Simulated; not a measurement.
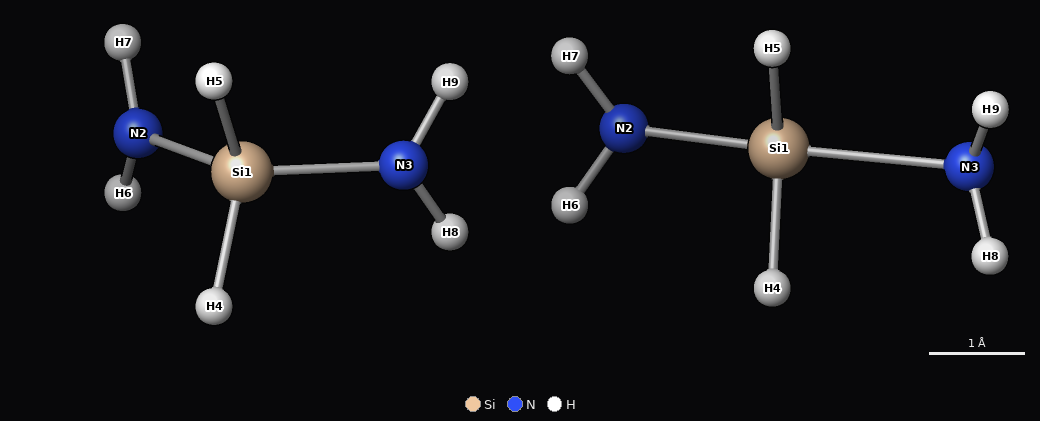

Two geometries of SiN$_{2}$H$_{6}$, drawn at one scale. One is the start of a relaxation, the other its converged end. A ball-and-stick model, seen from a free direction.

Theory: RKS PBE0-D4/def2-TZVP. Set-up: force threshold 0.005 eV/Å; at most 200 steps.

### Which of the two is the end point?

The left one is the relaxed one. The energy falls by 299.4 kJ/mol in 11 geometry steps. Largest force component: 2.7 eV/Å at the start, 0.0015 eV/Å at the end. The largest moves after the best rigid fit, 0.97 Å, are those of H4 and H5. Largest moves by element: H 0.97 Å, Si 0.83 Å, N 0.48 Å. Among the contacts that change: Si1–N3 2.098 → 1.718 Å, Si1–N2 1.771 → 1.718 Å, Si1–H4 1.493 → 1.484 Å. Bond angles that change, for instance: N2–Si1–N3 174.3° → 121.8°, N3–Si1–H4 84.8° → 105.3°, H4–Si1–H5 125.3° → 114.2°. The run took about 40 core-seconds on a shared host.

Hardware used: 5 threads of AMD EPYC 7R13. The machine was shared, and the program was a development build.
